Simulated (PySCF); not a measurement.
## Excited-state calculation of C$_{5}$H$_{6}$FN

C$_{5}$H$_{6}$FN, computed with TDDFT CAM-B3LYP/def2-SVPD, vertical, IEF-PCM chloroform (non-equilibrium linear response), core orbitals frozen in the response (PySCF 2.14.0).

The geometry comes from this level: PBE0-D3(BJ)/def2-SVP.

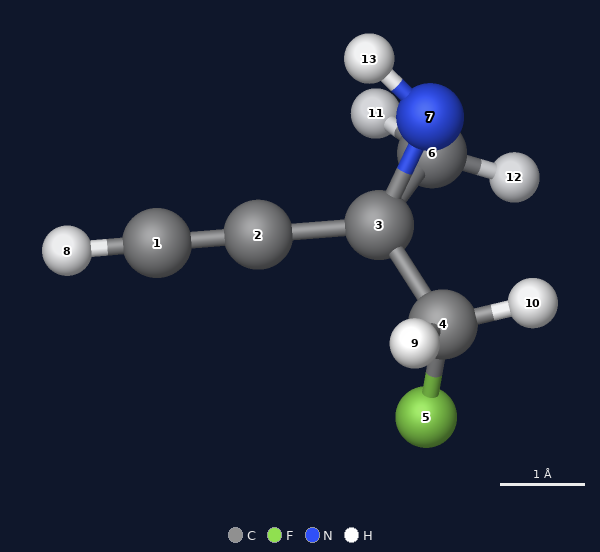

The input geometry (ball-and-stick view, seen at a tilt; atoms are numbered from 1 in the order of the input). Bond lengths as drawn: C–C 1.21 to 1.51 Å, C–F 1.37 Å, C–H 1.07 to 1.10 Å, C–N 1.45 to 1.46 Å and H–N 1.02 Å.

Input file:
```
{"job": {"xc": "CAM-B3LYP", "basis": "def2-SVPD", "nstates": 6, "ntriplets": 0, "solvent": "chloroform", "kind": "uv"}, "charge": 0, "multiplicity": 1}
C      2.489931    -0.038427    -0.492897
C      1.304710    -0.027345    -0.241792
C     -0.099701     0.003343     0.095845
C     -0.693119     1.369018     0.341472
F     -0.657952     2.124027    -0.798483
C     -0.969255    -1.085779    -0.431733
N     -0.639935    -1.033177     0.975989
H      3.538661    -0.048280    -0.726258
H     -0.129040     1.890784     1.132802
H     -1.736526     1.241138     0.672479
H     -0.492280    -1.837072    -1.068997
H     -2.008843    -0.852282    -0.686419
H      0.088961    -1.705461     1.210263
```

The first line tells a small driver script what to run in PySCF; the rest is the geometry in Å.

Launched with:
```bash
OMP_NUM_THREADS=1 python <driver script> task.json out
```

What the program printed:
```
coarse grid: 11304 points
cycle   1  E = -348.1070759444  dE =  1.133e+00  |g| = 5.347e-01  |ddm| = 1.244e+01
cycle   2  E = -348.1051088331  dE =  1.967e-03  |g| = 6.038e-01  |ddm| = 2.573e+00
cycle   3  E = -348.1667445213  dE = -6.164e-02  |g| = 7.402e-02  |ddm| = 8.973e-01
cycle   4  E = -348.1676263667  dE = -8.818e-04  |g| = 3.515e-02  |ddm| = 2.184e-01
cycle   5  E = -348.1678924828  dE = -2.661e-04  |g| = 1.333e-02  |ddm| = 1.466e-01
cycle   6  E = -348.1679324101  dE = -3.993e-05  |g| = 3.227e-03  |ddm| = 4.006e-02
cycle   7  E = -348.1679349841  dE = -2.574e-06  |g| = 5.666e-04  |ddm| = 1.059e-02
final grid: 110872 points
cycle   8  E = -348.2289381082  dE = -3.359e-05  |g| = 4.168e-03  |ddm| = 1.430e-01
cycle   9  E = -348.2289373904  dE =  7.179e-07  |g| = 4.908e-03  |ddm| = 1.765e-02
cycle  10  E = -348.2289414228  dE = -4.032e-06  |g| = 3.535e-04  |ddm| = 6.361e-03
cycle  11  E = -348.2289414466  dE = -2.376e-08  |g| = 1.521e-04  |ddm| = 1.309e-03
cycle  12  E = -348.2289414516  dE = -5.024e-09  |g| = 5.420e-05  |ddm| = 4.666e-04
cycle  13  E = -348.2289414523  dE = -6.917e-10  |g| = 1.707e-05  |ddm| = 1.498e-04
```

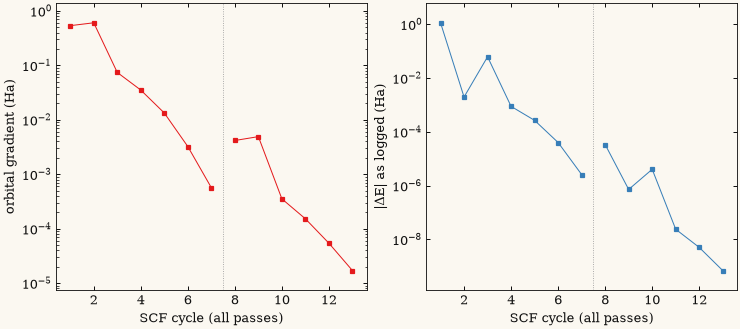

Convergence of the self-consistent field: orbital gradient and size of the energy change against the SCF cycle. The dotted line marks the change from a coarse to the final integration grid. The first 7 cycles use a coarse grid, the final grid takes over at cycle 8, and the field converges after 13 cycles in all.

```
converged SCF energy = -348.2289414523

Static polarisability (au): isotropic 79.222, principal 66.389 71.657 99.619

Singlet excitations
state   eV       nm        f      main configurations
  1   6.1500    201.6   0.01160   H->L+1 0.47, H->L+2 0.12, H->L 0.09
  2   6.5607    189.0   0.02986   H->L+2 0.46, H-1->L+1 0.20
  3   6.7366    184.0   0.01807   H-1->L+2 0.51, H-1->L+1 0.23
  4   7.1164    174.2   0.04237   H->L 0.59, H->L+1 0.25
  5   7.6100    162.9   0.13583   H-2->L+1 0.40, H->L 0.18, H->L+1 0.09
  6   7.9138    156.7   0.04231   H-1->L 0.27, H->L+3 0.14, H->L+5 0.12
```

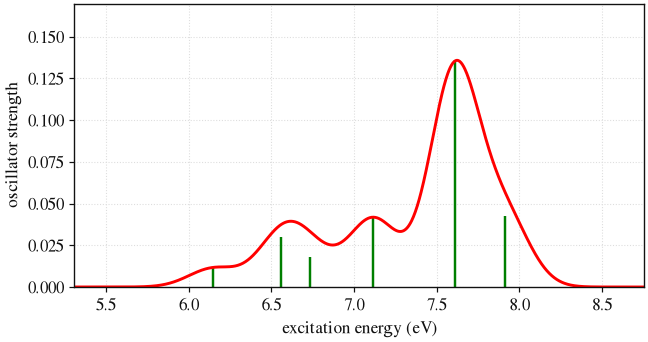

Computed excitations as sticks (degenerate states added up, dark ones marked on the axis), with a Gaussian envelope of 0.35 eV full width at half maximum, scaled to the tallest. Of the 6 states the lowest lies at 6.15 eV (f = 0.012); the strongest line is at 7.61 eV, or 163 nm (f = 0.136).

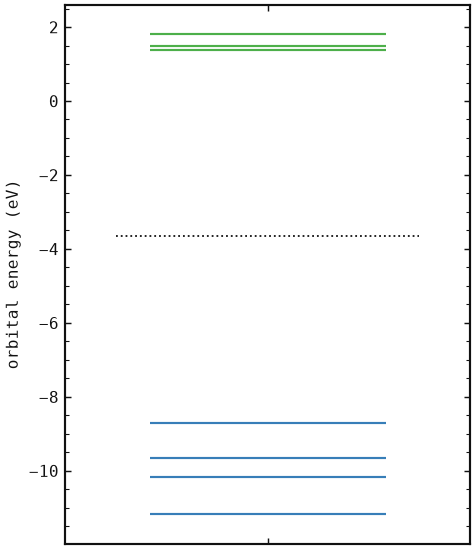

Orbital energies near the frontier; the dotted line parts filled from empty levels, and levels within 0.02 eV of each other stand side by side. Highest filled −8.70 eV, lowest empty 1.39 eV, 10.09 eV apart.

Results in brief:

```csv
quantity,value
outcome,converged
total energy,−348.228941 hartree
HOMO,−8.70 eV
LUMO,1.39 eV
dipole moment,2.13 D
mean polarisability,79.22 a.u.
lowest excitation,6.15 eV
hardware,"1 CPU thread, shared host"
wall time,48 s
peak memory,0.92 GiB
```

Hardware used: one thread of Arm Neoverse N1. The machine was shared with other jobs.
